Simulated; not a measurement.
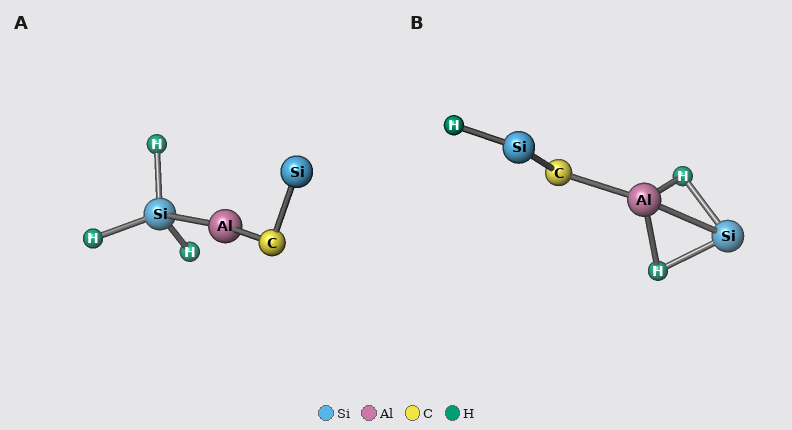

2 stationary structures of one formula. Geometries: PBE0-D4/def2-TZVP. Electronic energies: RHF-CCSD(T) (frozen core)/def2-TZVPP, without zero-point energy. No frequency run is at hand to confirm each as a minimum. Each is one conformer, not always the lowest.

**Which structure is the most stable?**

A is lowest; B lies 41.2 kcal/mol above it.

Give E(B) − E(A) in kcal/mol at these levels too: PBE0-D4/def2-TZVPP; B3LYP-D4/def2-TZVPP; ωB97M-V/def2-TZVPP; PBE0-D4/def2-TZVP; RHF-CCSD(T) (frozen core)/def2-TZVPP; r2SCAN-D4/def2-TZVPP; PBE-D4/def2-TZVPP.

```json
{"level": "PBE0-D4/def2-TZVPP", "E(B) − E(A) (kcal/mol)": "+41.7"}
{"level": "B3LYP-D4/def2-TZVPP", "E(B) − E(A) (kcal/mol)": "+42.6"}
{"level": "ωB97M-V/def2-TZVPP", "E(B) − E(A) (kcal/mol)": "+44.9"}
{"level": "PBE0-D4/def2-TZVP", "E(B) − E(A) (kcal/mol)": "+41.9"}
{"level": "RHF-CCSD(T) (frozen core)/def2-TZVPP", "E(B) − E(A) (kcal/mol)": "+41.2"}
{"level": "r2SCAN-D4/def2-TZVPP", "E(B) − E(A) (kcal/mol)": "+39.2"}
{"level": "PBE-D4/def2-TZVPP", "E(B) − E(A) (kcal/mol)": "+36.3"}
```

Run times: 14 timed runs behind this (inputs of 7 atoms) took 2.3 to 43 s of wall time each (median 5.6 s), on 2 threads of Arm Neoverse V1. Of these: PBE-D4/def2-TZVPP (2 runs), 2.3 to 2.9 s each; CCSD(T)/def2-TZVPP (2 runs), 37 to 43 s each. Each time covers all that its run computed. The hosts were shared, and the program was a development build.
